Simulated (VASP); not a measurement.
# Re(0001), layer by layer

A slab of 8 layers with Re(0001) faces, relaxed. A PBE calculation by VASP (a plane-wave cutoff of 320 eV and 12 × 12 × 1 k-points). The curves give the density of states an atom of a layer. Energies come in steps of 0.2 eV.

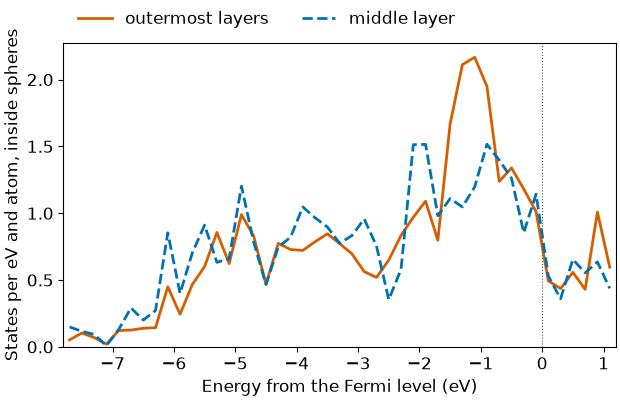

On average between −2 and 0 eV the outermost layers have 1.5 states per eV and atom, the middle layer 1.2. Between −4 and −2 eV the outermost layers have 0.74 states per eV and atom on average, the middle layer 0.87. Spin–orbit coupling is left out.

Cost of the run (VASP, SCF, PBE, Re, 8 atoms, k-mesh 12×12×1, cutoff 320 eV): 95 s of wall time on 4 MPI ranks of AMD EPYC 7R43 (Zen 3), shared host.
